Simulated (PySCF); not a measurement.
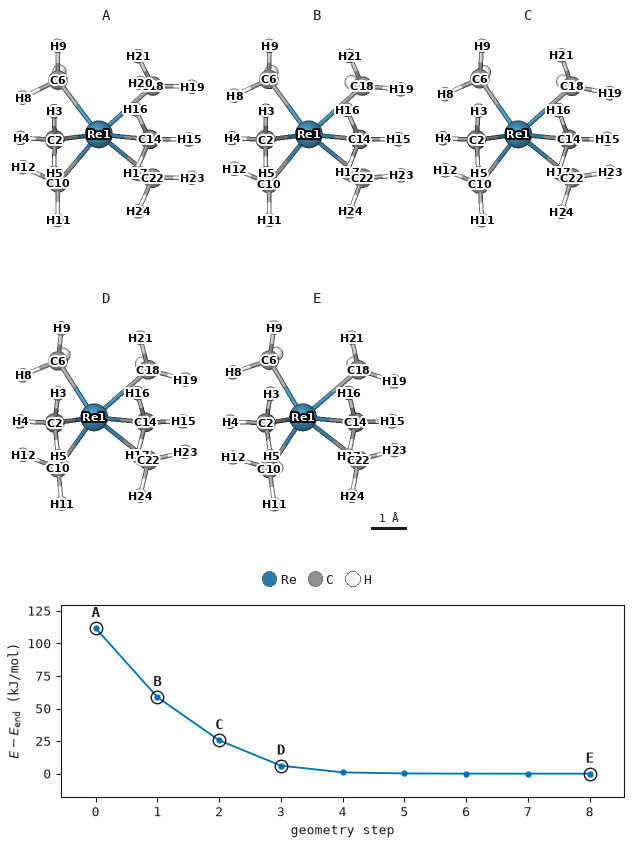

Frames of a relaxation of C₆H₁₈Re (charge +1), marked on the history of the run. A ball-and-stick model, seen face on.

The start is a saddle point found before, displaced along its imaginary mode.

Method: PySCF 2.14.0, RKS PBE, Re def2-SVP with ECP60, C def2-SVP, H def2-SVP; non-relativistic Hamiltonian with scalar-relativistic core potentials; density fitting.

Input file:
```
mol = gto.M(atom='''
Re     0.00000     0.00000     0.04406
C      1.71810    -0.11136     1.25471
H      2.45174     0.73803     1.25079
H      1.16102    -0.07525     2.26197
H      2.33595    -1.04835     1.25079
C     -0.76261     1.54360     1.25471
H     -1.86502     1.75425     1.25079
H     -0.51534     1.04310     2.26197
H     -0.26008     2.54717     1.25079
C     -0.95549    -1.43224     1.25471
H     -0.58671    -2.49228     1.25079
H     -0.64568    -0.96785     2.26197
H     -2.07587    -1.49882     1.25079
C      1.53769    -0.09967    -1.48346
H      1.51901    -0.09845    -2.61025
H      2.11968     0.79281    -1.07714
H      1.99960    -1.05980    -1.07714
C     -0.68253     1.38152    -1.48346
H     -0.67424     1.36473    -2.61025
H     -1.74643     1.43929    -1.07714
H     -0.08198     2.26161    -1.07714
C     -0.85516    -1.28185    -1.48346
H     -0.84477    -1.26628    -2.61025
H     -0.37324    -2.23210    -1.07714
H     -1.91762    -1.20180    -1.07714''',
    basis={'Re': 'def2-SVP', 'C': 'def2-SVP', 'H': 'def2-SVP'},
    ecp={'Re': 'def2-SVP'},
    charge=1, spin=0)
mf = dft.RKS(mol, xc='PBE')
mf.grids.atom_grid = (50, 194)  # f atoms: at least (60, 302), unpruned
mf = mf.density_fit()  # Re def2-universal-JKFIT, C def2-universal-JKFIT, H def2-universal-JKFIT
mf.conv_tol = 1e-08; mf.max_cycle = 55
mf.kernel(dm0)
# quasi-Newton relaxation in Cartesian coordinates to a largest gradient under 0.00045 Eh/bohr, steps kept in the point group
```

Command:
```bash
OMP_NUM_THREADS=4 python run.py
```

**Describe the path.**

The energy falls by 111.8 kJ/mol in 8 geometry steps. Largest force component: 0.96 eV/Å at the start, 0.02 eV/Å at the end. The largest moves after the best rigid fit, 0.44 Å, are those of H15, H19 and H23. Largest moves by element: H 0.44 Å, Re 0.20 Å, C 0.15 Å. Among the contacts that change: C10–H12 1.152 → 1.117 Å, C14–H16 1.140 → 1.109 Å, Re1–C10 2.105 → 2.074 Å, C14–H15 1.127 → 1.101 Å. Among the angles between lasting bonds that change: Re1–C14–H15 133.8° → 116.9°, Re1–C14–H16 94.3° → 105.2°, C2–Re1–C6 90.2° → 98.5°. From step 0 to 1: H atoms move most (0.10 Å), energy −53.0 kJ/mol. From step 1 to 2: H atoms move most (0.14 Å), energy −33.2 kJ/mol. From step 2 to 3: H atoms move most (0.13 Å), energy −19.5 kJ/mol. From step 3 to 8: H atoms move most (0.10 Å), energy −6.14 kJ/mol.

The PySCF run behind this (25 atoms in its input) took 1.9 min (wall time) on 4 threads of Arm Neoverse V2. The host was shared with other jobs, which can slow a run.
